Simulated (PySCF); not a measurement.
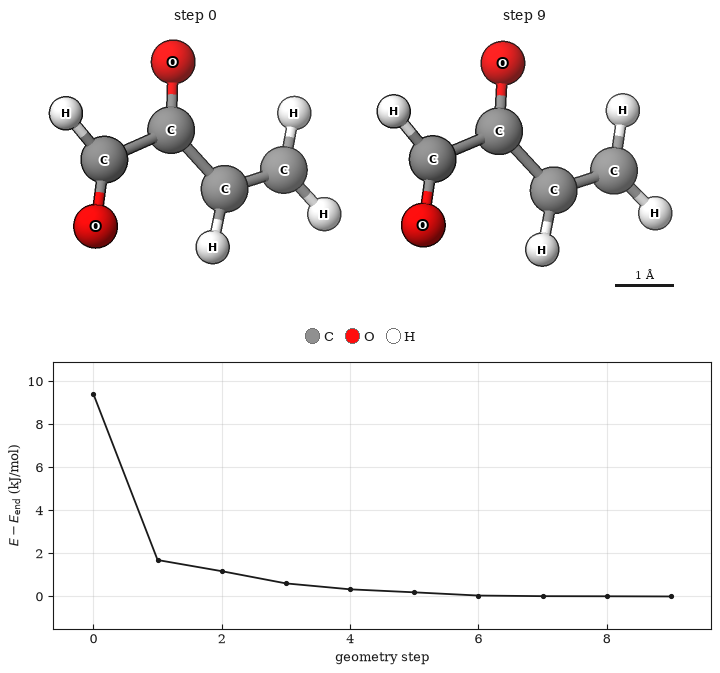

First and last geometry of a relaxation of C4H4O2, with the history of the run. The picture is a ball-and-stick view, seen at a tilt.

The start comes from GFN2-xTB. Its atoms were then displaced at random by about 0.01 Å.

Level of theory: PBE0-D3(BJ)/def2-SVP geometry optimisation, gas phase (PySCF 2.14.0, density-fitted response routines). 

### What do the curves and the structures tell?

It converged. The atom that moves furthest after the best rigid fit is an H atom (0.054 Å). By element the largest moves are H 0.054 Å, O 0.041 Å, C 0.035 Å. Near-neighbour distances that change, for instance: C–H 1.048 → 1.095 Å, C–C 1.312 → 1.337 Å, C–C 1.455 → 1.477 Å, C–H 1.104 → 1.118 Å. Bond angles that change, for instance: C–C–O 128.2° → 125.4°, C–C–H 122.1° → 119.7°. Over 9 geometry steps the energy falls by 9.40 kJ/mol.

Timing: the PBE0-D3(BJ)/def2-SVP geometry optimisation behind this (10 atoms in its input) needed 32 s (wall time) on one thread of Arm Neoverse V1, with a peak memory of 0.42 GiB. The host was shared with other jobs.
